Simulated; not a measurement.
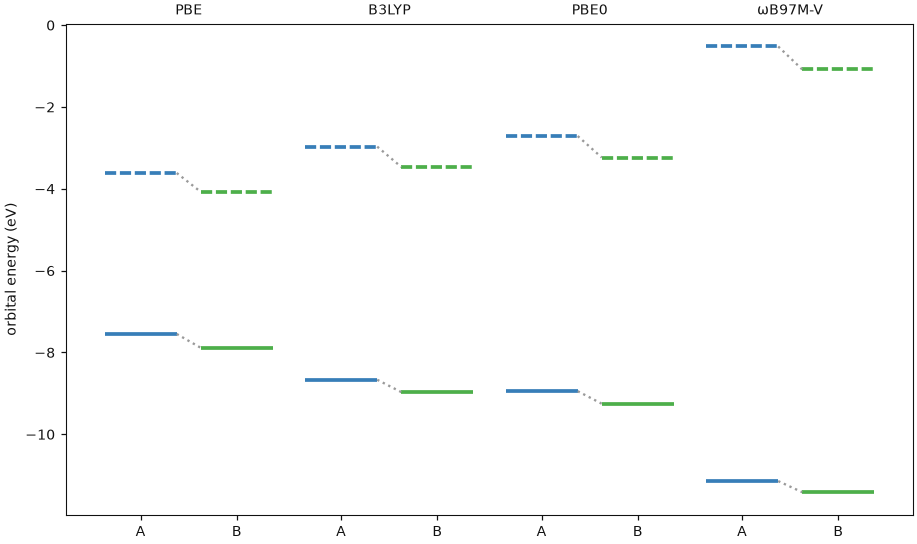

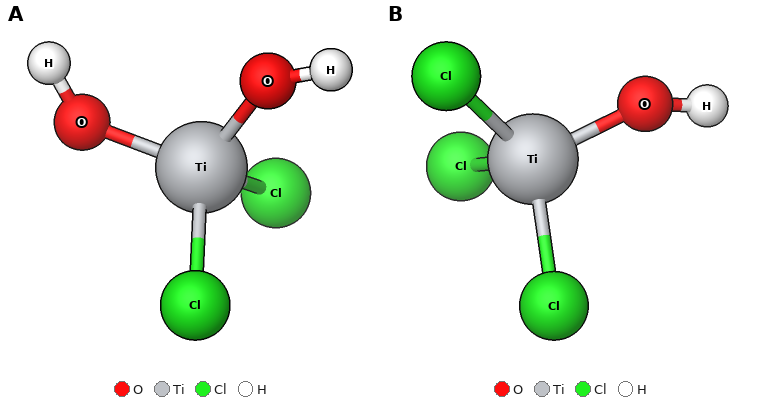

One change: A, TiH₂O₂Cl₂ (SMILES [OH][Ti]([OH])([Cl])[Cl]), becomes B, TiHOCl₃ (SMILES [OH][Ti]([Cl])([Cl])[Cl]). OH on Ti is replaced by Cl. HOMO (solid) and LUMO (dashed) computed in def2-TZVPP at PBE0-D4/def2-TZVP geometries, both minima by their frequencies, gas phase.

Question: What does the change do to HOMO and LUMO?

Answer: PBE: the HOMO falls by 0.34 eV, the LUMO falls by 0.46 eV, and the separation goes from 3.93 to 3.81 eV. B3LYP: the HOMO falls by 0.30 eV, the LUMO falls by 0.50 eV, and the separation goes from 5.70 to 5.50 eV. PBE0: the HOMO falls by 0.31 eV, the LUMO falls by 0.53 eV, and the separation goes from 6.24 to 6.02 eV. ωB97M-V: the HOMO falls by 0.27 eV, the LUMO falls by 0.56 eV, and the separation goes from 10.62 to 10.33 eV.

Question: Do the functionals agree on the effect?

Answer: They agree on the direction for both levels; the HOMO shift lies between −0.34 and −0.27 eV and the LUMO shift between −0.56 and −0.46 eV, while the separations themselves differ by up to 6.7 eV between functionals.
